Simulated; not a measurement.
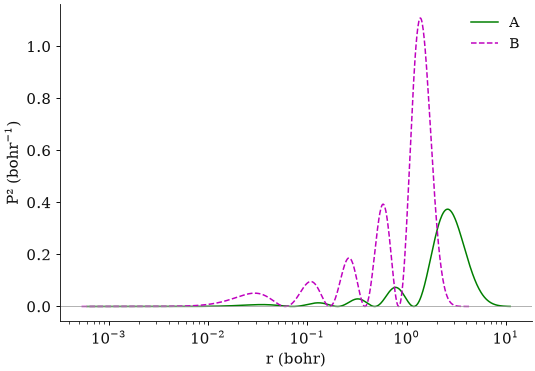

Two nuclei with the same 83 electrons, [Xe] 4f14 5d10 6s2 6p3 (6p1/2: 2, 6p3/2: 1), were computed: Am¹²⁺; Bi. Theory: Dirac Kohn-Sham, PBE, spin-unpolarised, spherical densities, finite nucleus (computed with the in-house radial solver).

The plot shows P² of the 6p3/2 orbital in both runs (large components where relativistic).

Assign A and B.

Answer. A is Bi (⟨r⟩ = 3.26 bohr, eigenvalue −3.71 eV); B is Am¹²⁺ (⟨r⟩ = 1.41 bohr, eigenvalue −182.0 eV). The larger nuclear charge pulls the orbital in.

Of two timed runs behind this, the shorter took 0.18 s of wall time and the longer 0.2 s, on one thread (processor not recorded).
